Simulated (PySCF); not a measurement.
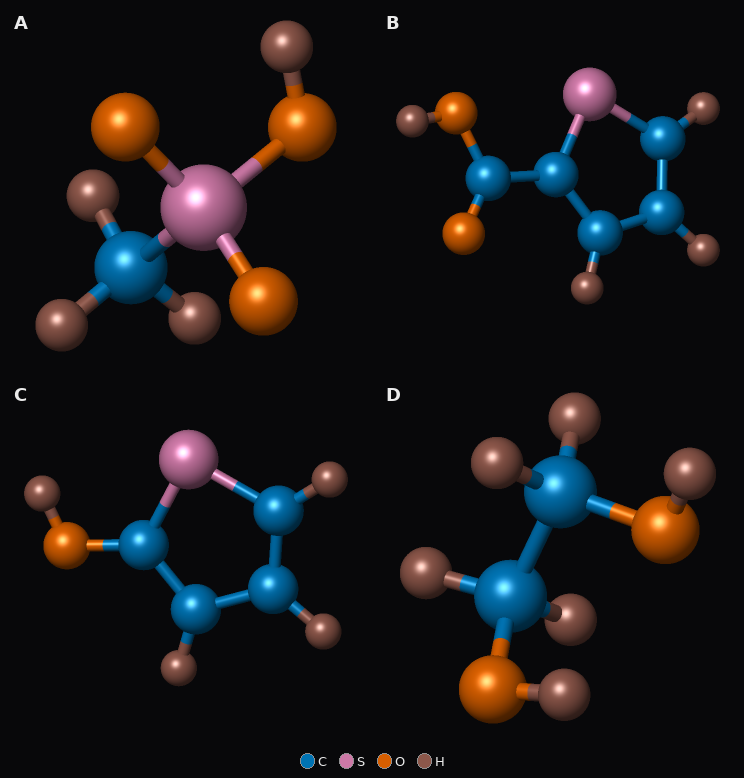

Simulated data, not a measurement (program: PySCF).

```xyz
10
charge 0, multiplicity 1
O     2.4172    0.0562   -0.3535
C     1.0968    0.1202   -0.1183
C     0.2055   -0.9050   -0.2896
C    -1.1239   -0.5175    0.0483
C    -1.2266    0.7790    0.4661
S     0.3144    1.5632    0.4570
H     2.8365    0.9009   -0.1606
H     0.5069   -1.8904   -0.6433
H    -1.9830   -1.1869   -0.0179
H    -2.1111    1.3294    0.7810
```

**Which panel shows the molecule in this file?**

C. The file holds C4H4OS, `Oc1cccs1`.

Cost: 4 timed runs behind this (inputs of 9 to 12 atoms) needed 13 to 68 s of wall time each, on one thread (processor not recorded).
